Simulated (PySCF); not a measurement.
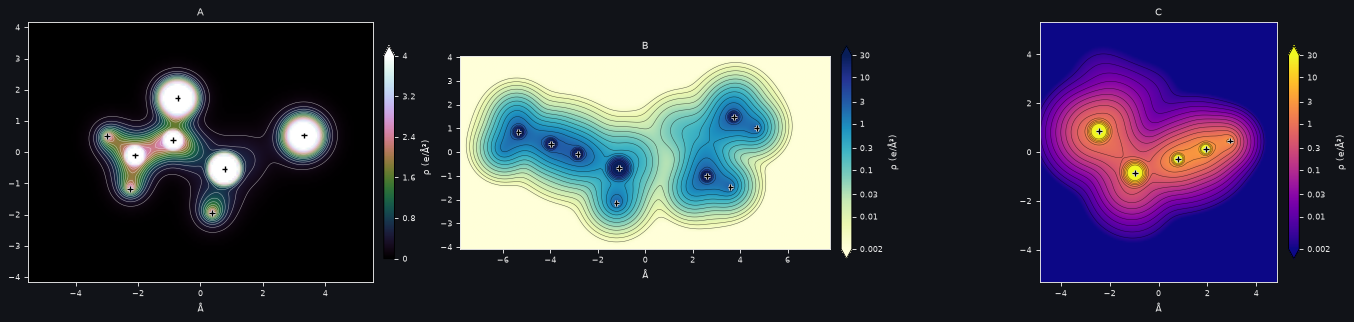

The total electron density of 3 systems, each on a plane through atoms (crosses mark nuclei in the plane).

Method: PBE0/pcSseg-1, SCF density, gas phase, non-relativistic (PySCF).

System 1: C$_{4}$H$_{9}$PSi$_{2}$, the plane of atoms C2, Si3 and P6. Geometry: GFN2-xTB.

```yaml
atoms:
  - { symbol: C, position_ang: [-0.4123, -2.1529, 1.7654] }
  - { symbol: C, position_ang: [-0.5923, -1.5602, 0.7344] }
  - { symbol: Si, position_ang: [-0.7847, -0.6240, -0.8568] }
  - { symbol: C, position_ang: [-1.5225, 1.0676, -0.4710] }
  - { symbol: C, position_ang: [-2.0571, 1.4085, 0.6899] }
  - { symbol: P, position_ang: [1.1624, -0.2585, -1.9242] }
  - { symbol: Si, position_ang: [2.4309, 0.5707, -0.2889] }
  - { symbol: H, position_ang: [-0.2747, -2.6761, 2.6685] }
  - { symbol: H, position_ang: [-1.6335, -1.4210, -1.7582] }
  - { symbol: H, position_ang: [-1.4831, 1.8042, -1.2652] }
  - { symbol: H, position_ang: [-2.1151, 0.7085, 1.5075] }
  - { symbol: H, position_ang: [-2.4609, 2.3920, 0.8792] }
  - { symbol: H, position_ang: [1.6102, -1.5589, -1.8119] }
  - { symbol: H, position_ang: [2.4161, -0.2439, 0.9274] }
  - { symbol: H, position_ang: [3.7953, 0.6464, -0.8116] }
  - { symbol: H, position_ang: [1.9138, 1.9065, 0.0041] }
```

System 2: C$_{5}$H$_{14}$BNSi$_{2}$ (SMILES CC#C[SiH2][SiH2]NB(C)C), the plane of atoms C3, Si4 and H14. Geometry: GFN2-xTB.

```xyz
23

C     4.9229    2.1008   -0.1357
C     3.7759    1.2367    0.0416
C     2.8207    0.5160    0.1902
Si    1.3414   -0.5650    0.4299
Si   -0.0713   -0.4299   -1.3945
N    -1.6883   -0.0026   -0.8787
B    -2.5421   -0.6076    0.0519
C    -2.1064   -1.9387    0.7982
C    -3.9330    0.0820    0.4001
H     4.7419    2.8015   -0.9510
H     5.1098    2.6635    0.7791
H     5.8060    1.5062   -0.3699
H     0.7375   -0.1294    1.7019
H     1.8705   -1.9230    0.6540
H    -0.1622   -1.6777   -2.1736
H     0.2620    0.6379   -2.3524
H    -2.0481    0.8345   -1.3135
H    -1.8278   -1.7186    1.8283
H    -1.2584   -2.4382    0.3341
H    -2.9231   -2.6563    0.8521
H    -4.3268    0.6857   -0.4161
H    -4.7013   -0.6335    0.6833
H    -3.8046    0.7519    1.2508
```

System 3: C$_{2}$H$_{7}$FOSi$_{3}$, the plane of atoms C2, C1 and H9. Geometry: GFN2-xTB.

```xyz
14

C     2.9301    0.2755   -0.3309
C     1.7319    0.1174    0.2050
F     1.6464   -0.0411    1.5567
Si    0.0426    0.0760   -0.6507
Si   -1.5118   -1.5508    0.0409
O    -2.4419   -0.2559    0.5121
Si   -1.7388    1.2421    0.3521
H     3.0247    0.4022   -1.3923
H     3.8331    0.2832    0.2568
H     0.3766    0.2623   -2.0774
H    -1.2953   -2.3701    1.2302
H    -2.3066   -2.2733   -0.9498
H    -2.6561    2.0273   -0.4704
H    -1.6356    1.8048    1.6956
```

### Match each panel to its system.

Panel A is system 3, C$_{2}$H$_{7}$FOSi$_{3}$: the plane holds C, F, Si, O and H. C–C (1.32 Å): ρ is about 2.4 e/Å³ halfway. Panel B is system 2, C$_{5}$H$_{14}$BNSi$_{2}$: the plane holds C, Si and H. C–C (1.21 Å): ρ at the midpoint is about 2.7 e/Å³. Panel C is system 1, C$_{4}$H$_{9}$PSi$_{2}$: the plane holds C, Si, P and H. C–C (1.20 Å): ρ at the midpoint is about 2.8 e/Å³.

Cost: 3 timed runs behind this (PBE0/pcSseg-1 NMR shielding; inputs of 14 to 23 atoms) needed 37 to 64 s of wall time each, on one thread of Arm Neoverse V1 or Arm Neoverse V2. The hosts were shared with other jobs.
